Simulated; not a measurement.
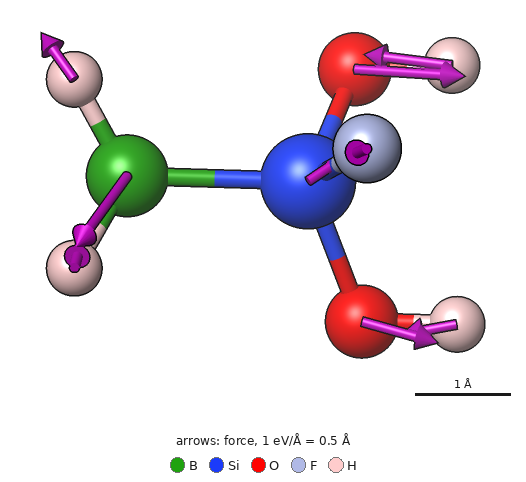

Starting geometry of BSiH4O2F (coarse preliminary run) with the computed forces as purple arrows. Style: ball-and-stick. Shown at a tilt.

The start comes from a force field.

Computed with RKS PBE-D4/def2-SVP.

Input
```yaml
crystal:
  periodic: [false, false, false]
  atoms:
    - {symbol: B, position_ang: [-0.552800, 0.202800, -1.572300]}
    - {symbol: Si, position_ang: [0.120800, 0.050700, 0.202700]}
    - {symbol: O, position_ang: [1.046600, -1.369500, 0.264000]}
    - {symbol: O, position_ang: [-1.090400, -0.046000, 1.328200]}
    - {symbol: F, position_ang: [1.082800, 1.387500, 0.549100]}
    - {symbol: H, position_ang: [-1.468900, 1.049700, -1.741100]}
    - {symbol: H, position_ang: [0.163000, 0.095900, -2.489600]}
    - {symbol: H, position_ang: [1.505000, -1.349400, 1.182700]}
    - {symbol: H, position_ang: [-0.717600, -0.067900, 2.259200]}
basis:
  gaussian: {orbitals: def2-SVP}
hamiltonian: {xc: pbe, dispersion: d4}
relax: {f_tol: 0.03, max_steps: 200}
```

Command:
```bash
dft run in.yaml --threads 2 --pin off --events-out ev --progress --plain --max-ram 4352MiB
```

Q: What follows when this structure is relaxed?

A: It isn't relaxed: the largest force vector, on B1, is 2.88 eV/Å. The final displacements have little in common with the starting forces (cosine between the two patterns 0.14). Over 27 accepted moves (30 points after the start) the energy falls by 13.0 kcal/mol. Largest force component: 2.6 eV/Å at the start, 0.028 eV/Å at the end. The line search rejected the trial steps at points 15, 17, 25 of the run, counted from 0. The forces were under the threshold at step 8 (counted from 0), but the run went on from there. The largest move after the best rigid fit is that of H7, 1.03 Å. By element the largest moves are H 1.03 Å, O 0.30 Å, F 0.20 Å, B 0.17 Å, Si 0.14 Å. Near-neighbour distances that change, for instance: B1–Si2 1.905 → 2.001 Å, O3–H8 1.027 → 0.973 Å, B1–H7 1.168 → 1.214 Å, B1–H6 1.259 → 1.214 Å. Among the angles between lasting bonds that change: Si2–O3–H8 105.0° → 114.6°, B1–Si2–O3 107.1° → 115.8°, B1–Si2–O4 112.3° → 104.1°. Among other motions, groups turn about Si2–O3 by about 45°, Si2–O4 by about 45°.

Timing: the run behind this (9 atoms in its input) took 49 s on 2 threads of Arm Neoverse V2. The host was shared with other jobs. The program was a development build.
